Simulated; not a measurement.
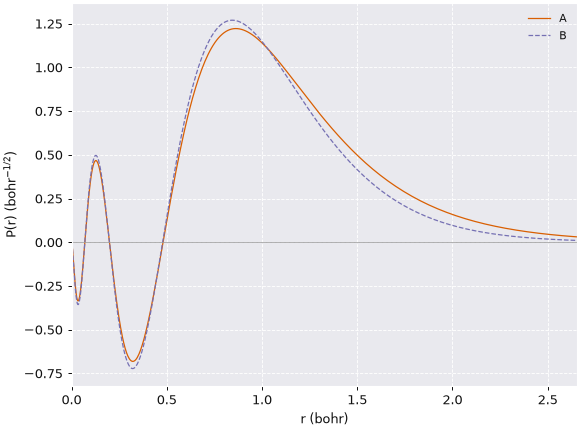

Two charge states of polonium were computed: Po in [Xe] 4f14 5d10 6s2 6p4 (6p1/2: 2, 6p3/2: 2); Po¹¹⁺ in [Kr] 4d10 4f14 5s2 5p5 5d6 (5p1/2: 1, 5p3/2: 4, 5d3/2: 4, 5d5/2: 2). Theory: Dirac Kohn-Sham, relativistic LDA (MacDonald-Vosko exchange, VWN5 correlation), spin-unpolarised, spherical densities, finite nucleus (computed with the in-house radial solver).

The plot shows P(r) = r R(r) of the 5p3/2 orbital in both runs (large components where relativistic).

### Assign A and B.

A is Po in [Xe] 4f14 5d10 6s2 6p4 (6p1/2: 2, 6p3/2: 2) (⟨r⟩ = 0.948 bohr, eigenvalue −98.1 eV); B is Po¹¹⁺ in [Kr] 4d10 4f14 5s2 5p5 5d6 (5p1/2: 1, 5p3/2: 4, 5d3/2: 4, 5d5/2: 2) (⟨r⟩ = 0.901 bohr, eigenvalue −274.7 eV). Fewer electrons screen less, so the orbital shrinks.

Timing: of two timed runs behind this, the shorter took 0.21 s of wall time and the longer 5.5 s, on one thread (processor not recorded).
